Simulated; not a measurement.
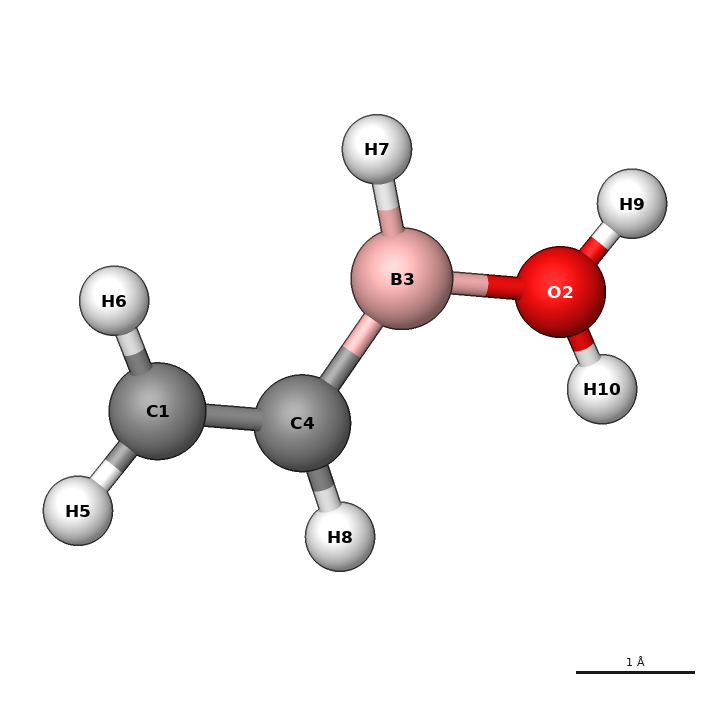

Orthographic view with a scale bar. Charge +1, singlet. Computed geometry: PBE0-D4/def2-TZVP optimisation. No frequency run is at hand to confirm it as a minimum.

Reconstruct the coordinates (Å) as seen: x to the right, y up, z towards the viewer, origin at the mean of the atomic positions.

```xyz
10
C2H6BO
C   -1.69  -0.52   0.56
O    1.73   0.49  -0.58
B    0.39   0.60   0.00
C   -0.46  -0.63   0.02
H   -2.37  -1.37   0.61
H   -2.06   0.42   0.96
H    0.17   1.70   0.38
H   -0.14  -1.59  -0.36
H    2.34   1.24  -0.64
H    2.09  -0.34  -0.95
```

Run time: a run of the PBE0-D4/def2-TZVP calculation behind this (10 atoms in its input) took 38 s (wall time) on 2 threads of Intel Xeon at 2.5 GHz. The host was shared, so the time is rough. The program was a development build.
